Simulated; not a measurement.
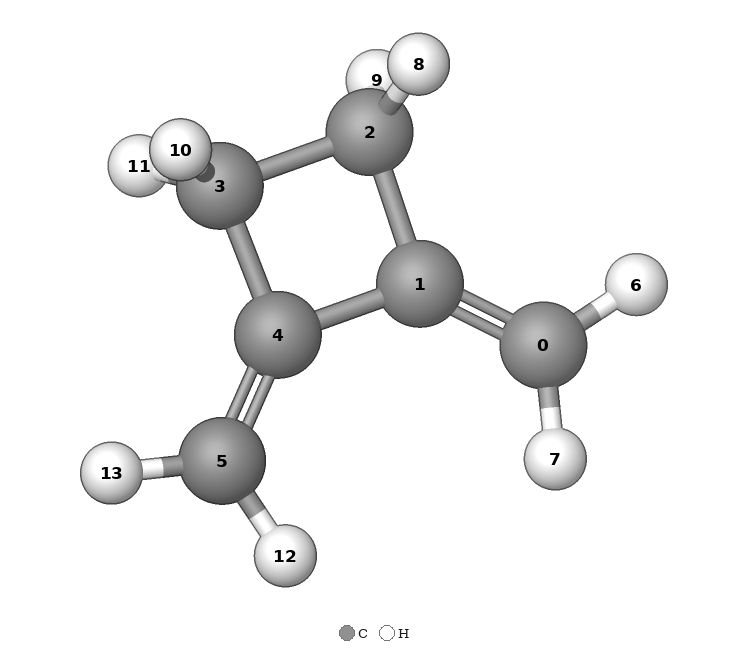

Starting geometry of the run. Atoms are numbered from 0, in the order of the input.

The calculation was set up as follows.

```yaml
crystal:
  periodic: [false, false, false]
  atoms:
    - {symbol: C, position_ang: [-0.931738, -0.914056, 1.588030]}
    - {symbol: C, position_ang: [-0.153969, -0.452491, 0.617263]}
    - {symbol: C, position_ang: [1.269674, -0.741973, 0.178356]}
    - {symbol: C, position_ang: [1.090301, 0.305747, -0.955073]}
    - {symbol: C, position_ang: [-0.324779, 0.540993, -0.459685]}
    - {symbol: C, position_ang: [-1.318531, 1.329936, -0.847475]}
    - {symbol: H, position_ang: [-0.579768, -1.667659, 2.283509]}
    - {symbol: H, position_ang: [-1.945689, -0.551846, 1.717450]}
    - {symbol: H, position_ang: [2.033222, -0.491830, 0.917536]}
    - {symbol: H, position_ang: [1.440134, -1.764117, -0.165376]}
    - {symbol: H, position_ang: [1.747032, 1.174989, -0.883586]}
    - {symbol: H, position_ang: [1.156569, -0.097779, -1.967367]}
    - {symbol: H, position_ang: [-2.271297, 1.331354, -0.329522]}
    - {symbol: H, position_ang: [-1.211164, 1.998723, -1.694051]}
basis:
  gaussian: {orbitals: "6-31G*"}
hamiltonian: {xc: {name: BLYP}}
md: {timestep: 1 fs, n_steps: 50, ensemble: nve, temperature: 1000, initial_velocities: maxwell_boltzmann, seed: 145}
```

It was started with:

```sh
dft run in.yaml --threads 4 --pin off --events-out ev --progress --plain --max-ram 10444MiB
```

What the program printed (its end):

```
mean field -6346.62489520 eV, -233.2341630017 hartree, gradient 2.5e-5 eV, S^2 0.000000; 1 other end points of the search recorded, 0 dependent functions left out
the calculation of the forces begins
reference -6346.62519661 eV, -233.2341740782 hartree; 22, 22 occupied and 84, 84 virtual orbitals, 1338 factors
md step    50: t =    50.00 fs  T =   722.4 K  F+E_penalty+E_count = -6346.62489520 eV  E_kin = 1.120489 eV  conserved = -6345.50440657 eV  (52 SCF iters)
Total energy: -6346.62519661 eV, -233.2341740782 hartree
Atom 0 at    -0.937360    -1.012181     1.555132 Å, force    -0.441315     0.498219    -0.553651 eV/Å
Atom 1 at    -0.184185    -0.410605     0.602114 Å, force     1.202580    -1.227667     1.325814 eV/Å
Atom 2 at     1.306003    -0.666784     0.278456 Å, force     0.674966    -0.458802    -0.597734 eV/Å
Atom 3 at     1.073622     0.185235    -1.023616 Å, force     0.094754     0.328685    -0.868437 eV/Å
Atom 4 at    -0.298316     0.564436    -0.500339 Å, force    -1.194279     1.217763     0.627814 eV/Å
Atom 5 at    -1.296818     1.453909    -0.774457 Å, force    -1.244274    -1.351868    -0.752003 eV/Å
Atom 6 at    -0.603950    -1.819454     2.241711 Å, force    -0.005073     0.548567    -0.438576 eV/Å
Atom 7 at    -1.976947    -0.681837     1.601393 Å, force    -0.288259    -0.272241     0.369389 eV/Å
Atom 8 at     2.033078    -0.156877     0.980657 Å, force    -0.568059    -0.547415    -0.447721 eV/Å
Atom 9 at     1.638117    -1.731252     0.046150 Å, force    -0.276908     0.904972     0.593065 eV/Å
Atom 10 at     1.817003     0.997846    -1.242253 Å, force    -0.497078    -0.509031    -0.142307 eV/Å
Atom 11 at     0.823333    -0.441551    -1.922411 Å, force     0.932466     0.241157     0.249794 eV/Å
Atom 12 at    -2.283257     1.261740    -0.257124 Å, force     0.927653     0.517374    -0.080244 eV/Å
Atom 13 at    -1.459496     1.956843    -1.758662 Å, force     0.682826     0.110287     0.714799 eV/Å
Dipole moment:     0.076488    -0.096987    -0.065503 e Å
```

The calculation finished and met its thresholds.

Time and hardware: the calculation behind this (14 atoms in its input) took 63 s of wall time on 4 threads of Arm Neoverse V1. The host was shared with other jobs. The program was a development build.
